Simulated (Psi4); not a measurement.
**SCAN/cc-pVTZ (density fitting, sweep point 7) run of BSiH4O2F (SMILES O[SiH2]B(O)F)**

What is the vertical ionisation energy of BSiH4O2F at SCAN/cc-pVTZ (density fitting, sweep point 7)? 

Program for the calculation: Psi4 1.11.

4 further runs of the same task are left out: 4 set aside as unsound or not needed.

### Step 1. The structure to begin with

The species is BSiH4O2F (9 atoms), meant as a singlet with charge 0. SMILES: `O[SiH2]B(O)F`. Geometry: relaxed at PBE0-D4/def2-TZVP. This is one conformer, not always the lowest.

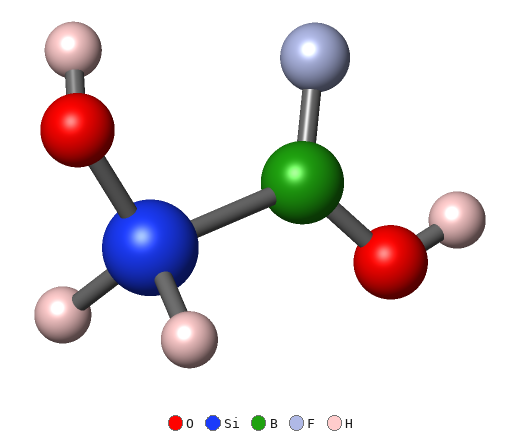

The structure, seen from a chosen angle (oxygen red, silicon blue, boron green, fluorine light blue, hydrogen pink).

### Step 2. The energy at SCAN/cc-pVTZ (density fitting, sweep point 7)

File input.dat:

```
memory 1.6 GB

molecule m {
  0 1
  O      1.152500     0.650100     1.703000
  Si     0.837600    -0.439800     0.500200
  B     -0.701500     0.194000    -0.670900
  O     -0.968000    -0.381600    -1.859000
  F     -1.488500     1.196900    -0.250400
  H      0.401000     1.098100     2.092900
  H      2.093300    -0.579800    -0.278100
  H      0.493300    -1.781600     1.056300
  H     -1.731300    -0.002600    -2.311100
  symmetry c1
}

set puream true
set scf_type df
set dft_radial_points 150
set dft_spherical_points 974

E, wfn = energy('scan/cc-pVTZ', return_wfn=True)
print_variables()
```

The run is started by

```sh
psi4 -n 1 input.dat output.dat
```

output.dat:

```text
[...]
  Running in c1 symmetry.
[...]
  Nuclear repulsion =  215.356529037151603
[...]
  Multiplicity = 1
[...]
  Nalpha       = 24
  Nbeta        = 24
[...]
    Number of basis functions: 210
[...]
   @DF-RKS iter   1:  -566.85541158262856   -3.68348e-01   5.01911e-03 ADIIS/DIIS
[...]
   @DF-RKS iter  10:  -567.23464795044993   -3.60444e-08   1.97008e-07 DIIS
[...]
    Orbital Energies [Eh]
    ---------------------
    Doubly Occupied:
       1A    -65.838263     2A    -24.501509     3A    -18.990341
       4A    -18.950913     5A     -6.697019     6A     -5.212132
       7A     -3.553868     8A     -3.552292     9A     -3.551912
      10A     -1.181238    11A     -1.017380    12A     -0.969622
      13A     -0.561169    14A     -0.523061    15A     -0.506085
      16A     -0.451722    17A     -0.429756    18A     -0.412215
      19A     -0.354200    20A     -0.347339    21A     -0.341401
      22A     -0.334660    23A     -0.284273    24A     -0.259579
[...]
  @DF-RKS Final Energy:  -567.23464795044993
   => Energetics <=
    Nuclear Repulsion Energy =            215.3565290371516028
    One-Electron Energy =               -1212.6765659256188883
    Two-Electron Energy =                 484.2863205811187299
    DFT Exchange-Correlation Energy =     -54.2009316431013417
    Empirical Dispersion Energy =           0.0000000000000000
    VV10 Nonlocal Energy =                  0.0000000000000000
    Total Energy =                       -567.2346479504499257
[...]
 Multipole Moments:
 ------------------------------------------------------------------------------------
     Multipole            Electronic (a.u.)      Nuclear  (a.u.)        Total (a.u.)
 ------------------------------------------------------------------------------------
 L = 1.  Multiply by 2.5417464519 to convert [e a0] to [Debye]
 Dipole X            :         -4.2492401            3.4374619           -0.8117782
 Dipole Y            :          3.0141970           -2.8216325            0.1925645
 Dipole Z            :         -1.7274603            1.4127673           -0.3146930
 Magnitude           :                                                    0.8916819
[...]
```

Wall time 2.2 min (1 thread of Intel Xeon 6975P-C (Granite Rapids), shared host); peak memory 1.5 GiB.

### Step 3. The doublet cation

input.dat: that of step 2 with these lines changed.

```diff
@@ -1,5 +1,5 @@
-memory 1.6 GB
+memory 1600 MB
 
-molecule m {
-  0 1
+molecule {
+  1 2
   O      1.152500     0.650100     1.703000
@@ -16,2 +16,4 @@
 
+set basis cc-pVTZ
+set reference uks
 set puream true
@@ -20,4 +22,5 @@
 set dft_spherical_points 974
+set maxiter 100
 
-E, wfn = energy('scan/cc-pVTZ', return_wfn=True)
+energy_value, wavefunction = energy('scan', return_wfn=True)
 print_variables()
```

The run is started by

```sh
psi4 -i input.dat -o output.dat -n 1
```

output.dat:

```text
[...]
  Running in c1 symmetry.
[...]
  Nuclear repulsion =  215.356529037151603
[...]
  Multiplicity = 2
[...]
  Nalpha       = 24
  Nbeta        = 23
[...]
    Number of basis functions: 210
[...]
   @DF-UKS iter   1:  -566.54272275883591   -5.56597e-02   4.65073e-03 ADIIS/DIIS
[...]
   @DF-UKS iter  12:  -566.86005501360262   -1.19847e-07   5.04706e-07 DIIS
[...]
   @S^2 Observed:                7.584045112E-01
[...]
    Orbital Energies [Eh]
    ---------------------
    Alpha Occupied:
       1A    -66.103486     2A    -24.729086     3A    -19.239735
       4A    -19.200931     5A     -6.960040     6A     -5.477433
       7A     -3.821177     8A     -3.818158     9A     -3.815316
      10A     -1.402838    11A     -1.244381    12A     -1.224190
      13A     -0.802274    14A     -0.762593    15A     -0.725190
      16A     -0.697877    17A     -0.650526    18A     -0.643613
      19A     -0.611033    20A     -0.594172    21A     -0.556204
      22A     -0.549135    23A     -0.541712    24A     -0.529563
    Alpha Virtual:
      25A     -0.283445    26A     -0.238912    27A     -0.157855
[...]
  @DF-UKS Final Energy:  -566.86005501360262
   => Energetics <=
    Nuclear Repulsion Energy =            215.3565290371516028
    One-Electron Energy =               -1201.1265320129650718
    Two-Electron Energy =                 472.7399042644525480
    DFT Exchange-Correlation Energy =     -53.8299563022417402
    Empirical Dispersion Energy =           0.0000000000000000
    VV10 Nonlocal Energy =                  0.0000000000000000
    Total Energy =                       -566.8600550136026186
[...]
 Multipole Moments:
 ------------------------------------------------------------------------------------
     Multipole            Electronic (a.u.)      Nuclear  (a.u.)        Total (a.u.)
 ------------------------------------------------------------------------------------
 L = 1.  Multiply by 2.5417464519 to convert [e a0] to [Debye]
 Dipole X            :         -3.5271264            3.4374619           -0.0896645
 Dipole Y            :          2.4125986           -2.8216325           -0.4090340
 Dipole Z            :         -1.0710598            1.4127673            0.3417075
 Magnitude           :                                                    0.5404744
[...]
```

Wall time 4 min (1 thread of Intel Xeon 6975P-C (Granite Rapids), shared host); peak memory 1.5 GiB.

### Step 4. Outcome

Level: SCAN/cc-pVTZ (density fitting, sweep point 7).

| quantity | value |
| --- | --- |
| singlet BSiH4O2F: total energy | -567.23465 Eh |
| singlet BSiH4O2F: dipole moment | 2.27 D |
| singlet BSiH4O2F: HOMO energy | -7.06 eV |
| singlet BSiH4O2F: LUMO energy | -1.18 eV |
| singlet BSiH4O2F: HOMO–LUMO gap | 5.88 eV |
| doublet cation: total energy | -566.86006 Eh |
| doublet cation: HOMO energy (highest over α and β) | -14.04 eV |
| doublet cation: LUMO energy (lowest over α and β) | -13.28 eV |
| doublet cation: ⟨S²⟩ | 0.758 |
| vertical ionisation energy (to the doublet cation) | 10.193 eV |

What this shows: Removing an electron at fixed nuclei costs 10.19 eV (983 kJ/mol). The negative HOMO energy of the first species, 7.06 eV, lies 3.13 eV below that difference.
